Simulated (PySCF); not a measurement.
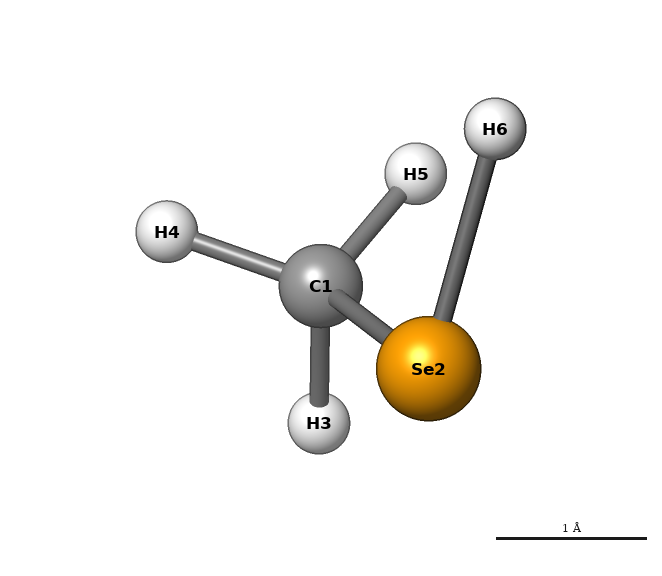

The view is orthographic, and the bar gives the scale. Geometry: a frame of a GFN2-xTB molecular-dynamics simulation, not a minimum.

Give an XYZ file in the frame of the picture: x to the right, y up, z towards the viewer, origin at the mean of the atomic positions.

```xyz
6
CH4Se
C   -0.25  -0.12  -0.32
Se   0.47  -0.67   1.29
H   -0.26  -1.03  -1.15
H   -1.27   0.25  -0.49
H    0.39   0.63  -0.88
H    0.92   0.93   1.56
```

Timing: the PBE0/pcSseg-1 NMR shielding run behind this (6 atoms in its input) took 6.8 s of wall time on one thread (processor not recorded).
